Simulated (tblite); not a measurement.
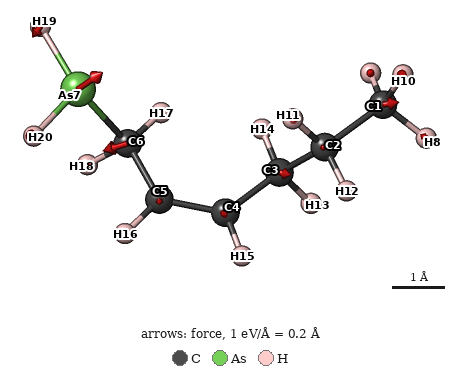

Starting geometry of C6H13As with the computed forces as red arrows. A ball-and-stick model, seen face on.

These are results of GFN2-xTB geometry optimisation, gas phase (tblite 0.8.0), not measurements. 

> Is this structure relaxed? If not, where do the atoms go?

It isn't relaxed: the largest force vector, on the As atom, is 3.89 eV/Å. The final displacements have little in common with the starting forces (cosine between the two patterns 0.14). After 172 geometry steps the energy has fallen by 148.4 kJ/mol. The atom that moves furthest after the best rigid fit is an H atom (1.63 Å). Largest moves by element: H 1.63 Å, As 1.38 Å, C 0.49 Å. Some distances before and after: As–H 1.547 → 1.505 Å, C–H 1.133 → 1.091 Å, As–C 1.977 → 2.001 Å, C–C 1.471 → 1.493 Å. Among the angles between lasting bonds that change: H–As–H 114.8° → 89.4°, C–As–H 114.1° → 94.1°, C–As–H 110.7° → 94.4°. Among other motions, groups turn about C–C by about 50°, C–C by about 25°.

The GFN2-xTB geometry optimisation behind this (20 atoms in its input) took 2.3 s (wall time) on one thread of Arm Neoverse N1, with a peak memory of 0.18 GiB. The host was shared with other jobs, which can slow a run.
